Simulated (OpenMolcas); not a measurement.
# A workflow on C6H14O (tert-butyl ethyl ether)

Aim: a single-point energy (HF/ANO-S-MB), then the vertical excitations (CASSCF(2,2)/ANO-S-VDZ), then the vertical excitations (CASPT2(2,2)/ANO-S-VDZ) of C6H14O (tert-butyl ethyl ether). 

The results are computed with OpenMolcas 26.06.

## 1. Starting point

C6H14O: 21 atoms, total charge 0, spin state singlet. As SMILES, `CCOC(C)(C)C`. The coordinates come from a GFN2-xTB relaxation. This is one conformer, not always the lowest.

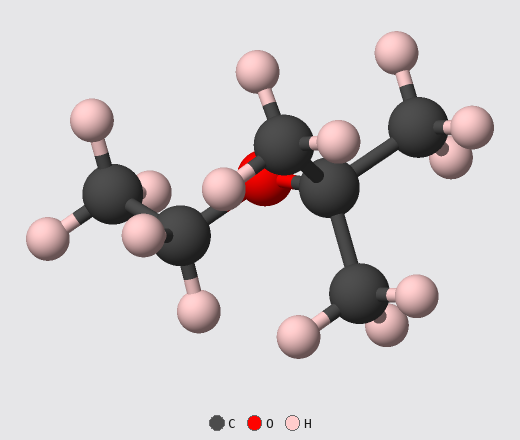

Viewed from a chosen angle; carbon dark grey, oxygen red, hydrogen pink.

## 2. The energy at HF/ANO-S-MB (run 1)

The input, step1.inp:

```
&gateway
coord
21
angstrom
C        1.198650      -2.083520      -1.623340
C        0.669680      -0.693850      -1.295830
O       -0.073570      -0.785870      -0.100610
C       -0.408010       0.422310       0.579150
C       -1.107860       1.431220      -0.339840
C       -1.372770      -0.026330       1.681420
C        0.834080       1.063540       1.216550
H        0.370430      -2.782160      -1.701690
H        1.862360      -2.423990      -0.833200
H        1.741870      -2.062860      -2.564450
H        1.510910       0.003480      -1.187300
H        0.031750      -0.338290      -2.119320
H       -1.946910       0.956790      -0.843640
H       -0.423330       1.821860      -1.089310
H       -1.480690       2.263810       0.250660
H       -1.672480       0.818940       2.294440
H       -0.888900      -0.770300       2.307660
H       -2.255420      -0.476890       1.235930
H        1.506830       1.462400       0.460990
H        1.369220       0.320720       1.803020
H        0.534160       1.878990       1.868710
basis = ANO-S-MB
group = NoSym
&seward
&scf
prorbitals = 1 1
```

The run is started by

```
export MOLCAS_MEM=1860
pymolcas step1.inp > step1.log
```

Standard output, shortened:

```text
--- Start Module: gateway ---
[...]
--- Stop Module: gateway /rc=_RC_ALL_IS_WELL_ ---
--- Start Module: seward ---
[...]
      Basis functions           49
--- Stop Module: seward /rc=_RC_ALL_IS_WELL_ ---
[...]
--- Start Module: scf ---
[...]
       Convergence after   9 Iterations
[...]
::    Total SCF energy                               -309.5890955679
[...]
      Total spin, S                                     0.0000000000
[...]
      Total electronic charge=   58.000000
      Total            charge=   -0.000000
[...]
      Dipole Moment (debye):
      Origin of the operator (angstrom)=   -0.0308   -0.1031    0.0087
                   X=  3.2610E-01               Y=  1.0468E+00               Z= -4.1102E-01           Total=  1.1709E+00
      Quadrupole Moment (debye*angstrom):
[...]
--- Stop Module: scf /rc=_RC_ALL_IS_WELL_ ---
[...]
```

It took 5.4 s on 1 thread of Arm Neoverse V1, shared host; peak memory 0.38 GiB.

## 3. The vertical excitations at CASSCF(2,2)/ANO-S-VDZ (RICD fitting, 3 states averaged) (run 2)

The input, step2.input:

```
&GATEWAY
COORD
21
angstrom
C        1.198650      -2.083520      -1.623340
C        0.669680      -0.693850      -1.295830
O       -0.073570      -0.785870      -0.100610
C       -0.408010       0.422310       0.579150
C       -1.107860       1.431220      -0.339840
C       -1.372770      -0.026330       1.681420
C        0.834080       1.063540       1.216550
H        0.370430      -2.782160      -1.701690
H        1.862360      -2.423990      -0.833200
H        1.741870      -2.062860      -2.564450
H        1.510910       0.003480      -1.187300
H        0.031750      -0.338290      -2.119320
H       -1.946910       0.956790      -0.843640
H       -0.423330       1.821860      -1.089310
H       -1.480690       2.263810       0.250660
H       -1.672480       0.818940       2.294440
H       -0.888900      -0.770300       2.307660
H       -2.255420      -0.476890       1.235930
H        1.506830       1.462400       0.460990
H        1.369220       0.320720       1.803020
H        0.534160       1.878990       1.868710
BASIS=ANO-S-MB
GROUP=NoSym
&SEWARD
&RASSCF
FILEORB=$CurrDir/step1.ScfOrb
SPIN=1
NACTEL=2 0 0
INACTIVE=28
RAS2=2
CIROOT=3 3 1
ORBLISTING=Nothing
>>> COPY $Project.RunFile RUNFIL1
>>> COPY $Project.RasOrb INPORB
&GATEWAY
COORD
21
angstrom
C        1.198650      -2.083520      -1.623340
C        0.669680      -0.693850      -1.295830
O       -0.073570      -0.785870      -0.100610
C       -0.408010       0.422310       0.579150
C       -1.107860       1.431220      -0.339840
C       -1.372770      -0.026330       1.681420
C        0.834080       1.063540       1.216550
H        0.370430      -2.782160      -1.701690
H        1.862360      -2.423990      -0.833200
H        1.741870      -2.062860      -2.564450
H        1.510910       0.003480      -1.187300
H        0.031750      -0.338290      -2.119320
H       -1.946910       0.956790      -0.843640
H       -0.423330       1.821860      -1.089310
H       -1.480690       2.263810       0.250660
H       -1.672480       0.818940       2.294440
H       -0.888900      -0.770300       2.307660
H       -2.255420      -0.476890       1.235930
H        1.506830       1.462400       0.460990
H        1.369220       0.320720       1.803020
H        0.534160       1.878990       1.868710
BASIS=ANO-S-VDZ
GROUP=NoSym
RICD
&SEWARD
>>> COPY $Project.RunFile RUNFIL2
&EXPBAS
&RASSCF
FILEORB=$Project.ExpOrb
SPIN=1
NACTEL=2 0 0
INACTIVE=28
RAS2=2
CIROOT=3 3 1
ORBLISTING=Nothing
ORBAPPEAR=Compact
```

The run is started by

```
export MOLCAS_MEM=1860
pymolcas step2.input > step2.log
```

Standard output, shortened:

```text
--- Start Module: gateway ---
[...]
      Basis functions           49
[...]
      Number of active orbitals                  2
[...]
      Spin quantum number                      0.0
[...]
      Active orbitals                            2
[...]
      Number of CSFs                             3
[...]
      Number of root(s) required                 3
[...]
      Convergence after 21 iterations
[...]
      printout of CI-coefficients larger than  0.05 for root  1
      energy=    -309.576950
      conf/sym  11     Coeff  Weight
             1  20   0.48385 0.23411
             2  ud  -0.72870 0.53100
             3  02   0.48466 0.23489
[...]
      Natural orbitals and occupation numbers for root  1
      sym 1:   0.001924   1.998076
      Natural orbitals and occupation numbers for root  2
      sym 1:   1.001375   0.998625
      Natural orbitals and occupation numbers for root  3
      sym 1:   0.001924   1.998076
      ************************************************************************************************************************
      *                                                    Final results                                                     *
[...]
::    RASSCF root number  1 Total energy:   -309.57695049
::    RASSCF root number  2 Total energy:   -309.19045919
::    RASSCF root number  3 Total energy:   -308.68744445
[...]
      Basis functions           91
[...]
--- Start Module: expbas ---
[...]
      Convergence after 38 iterations
[...]
      Natural orbitals and occupation numbers for root  1
      sym 1:   1.999965   0.000035
      Natural orbitals and occupation numbers for root  2
      sym 1:   1.002826   0.997174
      Natural orbitals and occupation numbers for root  3
      sym 1:   0.000035   1.999965
      ************************************************************************************************************************
      *                                                    Final results                                                     *
[...]
::    RASSCF root number  1 Total energy:   -310.08005366
::    RASSCF root number  2 Total energy:   -309.78139097
::    RASSCF root number  3 Total energy:   -309.33732340
[...]
      Dipole Moment (debye):
      Origin of the operator (angstrom)=   -0.0308   -0.1031    0.0087
                   X= -2.3726E+00               Y= -2.6411E-01               Z=  3.8141E+00           Total=  4.4996E+00
      Quadrupole Moment (debye*angstrom):
[...]
```

It took 17 s on 1 thread of Arm Neoverse V1, shared host; peak memory 0.38 GiB.

The roots found:

```tsv
excited state	energy (eV)
1	8.127
2	20.211
```

## 4. The excited states at CASPT2(2,2)/ANO-S-VDZ (RICD fitting, ipea shift 0.25 Eh, pt2 variant MS, 3 states averaged) (run 3)

The input, step3.input:

```
* C6H14O CASPT2

&gateway
 coord
 21
 angstrom
 C        1.198650      -2.083520      -1.623340
 C        0.669680      -0.693850      -1.295830
 O       -0.073570      -0.785870      -0.100610
 C       -0.408010       0.422310       0.579150
 C       -1.107860       1.431220      -0.339840
 C       -1.372770      -0.026330       1.681420
 C        0.834080       1.063540       1.216550
 H        0.370430      -2.782160      -1.701690
 H        1.862360      -2.423990      -0.833200
 H        1.741870      -2.062860      -2.564450
 H        1.510910       0.003480      -1.187300
 H        0.031750      -0.338290      -2.119320
 H       -1.946910       0.956790      -0.843640
 H       -0.423330       1.821860      -1.089310
 H       -1.480690       2.263810       0.250660
 H       -1.672480       0.818940       2.294440
 H       -0.888900      -0.770300       2.307660
 H       -2.255420      -0.476890       1.235930
 H        1.506830       1.462400       0.460990
 H        1.369220       0.320720       1.803020
 H        0.534160       1.878990       1.868710
 basis
 ANO-S-VDZ
 group
 NoSym
 ricd

&seward

&rasscf
 fileorb
 $CurrDir/step2.RasOrb
 spin
 1
 nactel
 2 0 0
 inactive
 28
 ras2
 2
 ciroot
 3 3 1
 orblisting
 Nothing
 orbappear
 Compact

&caspt2
 multistate
 all
 imaginary
 0.2

&rassi
 nrofjobiphs
 1 all
 iphnames
 JOBMIX
 ejob
```

The run is started by

```
export MOLCAS_MEM=1860
pymolcas step3.input > step3.log
```

Standard output, shortened:

```text
--- Start Module: gateway ---
[...]
--- Stop Module: gateway /rc=_RC_ALL_IS_WELL_ ---
[...]
      Basis functions           91
[...]
      Number of active orbitals                  2
[...]
      Spin quantum number                      0.0
[...]
      Active orbitals                            2
[...]
      Number of CSFs                             3
[...]
      Number of root(s) required                 3
[...]
      Convergence after  4 iterations
[...]
      printout of CI-coefficients larger than  0.05 for root  1
      energy=    -310.080054
      conf/sym  11     Coeff  Weight
             1  20   0.37938 0.14393
             2  ud  -0.68997 0.47606
             3  02   0.61645 0.38001
[...]
      Natural orbitals and occupation numbers for root  1
      sym 1:   0.000035   1.999965
      Natural orbitals and occupation numbers for root  2
      sym 1:   1.002826   0.997174
      Natural orbitals and occupation numbers for root  3
      sym 1:   1.999965   0.000035
      ************************************************************************************************************************
      *                                                    Final results                                                     *
[...]
::    RASSCF root number  1 Total energy:   -310.08005424
::    RASSCF root number  2 Total energy:   -309.78138995
[...]
      Total electronic charge=   58.000000
      Total            charge=   -0.000000
[...]
      Dipole Moment (debye):
      Origin of the operator (angstrom)=   -0.0308   -0.1031    0.0087
                   X= -2.3722E+00               Y= -2.6421E-01               Z=  3.8144E+00           Total=  4.4997E+00
      Quadrupole Moment (debye*angstrom):
[...]
--- Start Module: caspt2 ---
[...]
::    MS-CASPT2 Root  3     Total energy:   -310.11792965
[...]
--- Stop Module: caspt2 /rc=_RC_ALL_IS_WELL_ ---
[...]
--- Start Module: rassi ---
[...]
::    RASSI State    1     Total energy:    -310.72772465846606
::    RASSI State    2     Total energy:    -310.46785037535903
::    RASSI State    3     Total energy:    -310.11792965168729
[...]
  SPIN-FREE ENERGIES:
  (Shifted by EMIN (a.u.) =       -310.7277246585)
 SF State       Relative EMIN(au)   Rel lowest level(eV)    D:o, cm**(-1)
     1             0.0000000000        0.0000000000              0.0000
     2             0.2598742831        7.0715394930          57035.8125
     3             0.6097950068       16.5933674603         133834.5343
[...]
```

It took 9 s on 1 thread of Arm Neoverse V1, shared host; peak memory 0.083 GiB.

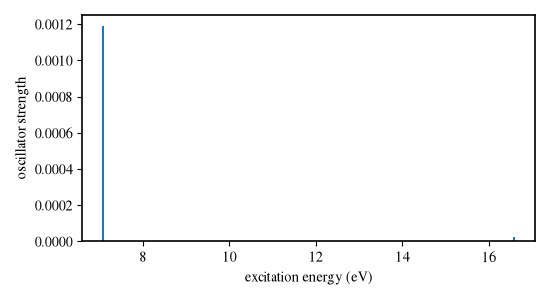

Vertical excitations as sticks.

The roots found:

```tsv
excited state	energy (eV)	strength
1	7.072	0.0012
2	16.593	0.0000
```

## 5. Results

| quantity | value |
| --- | --- |
| run 1, HF/ANO-S-MB: total energy | -309.58910 Eh |
| run 1, HF/ANO-S-MB: dipole moment | 1.17 D |
| run 1, HF/ANO-S-MB: HOMO energy | -12.79 eV |
| run 1, HF/ANO-S-MB: LUMO energy | 8.82 eV |
| run 1, HF/ANO-S-MB: HOMO–LUMO gap | 21.62 eV |
| run 2, CASSCF(2,2)/ANO-S-VDZ: energy of the lowest of 3 roots | -310.08005 Eh |
| run 2, CASSCF(2,2)/ANO-S-VDZ: dipole moment (CASSCF density) | 2.70 D |
| run 2, CASSCF(2,2)/ANO-S-VDZ: lowest excitation energy within this active space | 8.13 eV |
| run 3, CASPT2(2,2)/ANO-S-VDZ: energy of the lowest of 3 roots | -310.72772 Eh |
| run 3, CASPT2(2,2)/ANO-S-VDZ: dipole moment (CASSCF density) | 2.70 D |
| run 3, CASPT2(2,2)/ANO-S-VDZ: lowest excitation energy within this active space | 7.07 eV |

Mulliken charges (run 1, HF/ANO-S-MB) run from -0.67 on C1 to +0.24 on C4. The orbitals (run 2, CASSCF(2,2)/ANO-S-VDZ) are averaged over several states, so each root lies above its own optimum (it can stand above Hartree-Fock), and forces and dipoles share that bias. The basis has no diffuse functions, so Rydberg states are missing or pushed up, and the true lowest state may lie lower. The orbitals (run 3, CASPT2(2,2)/ANO-S-VDZ) are averaged over several states, so each root lies above its own optimum (it can stand above Hartree-Fock), and forces and dipoles share that bias.
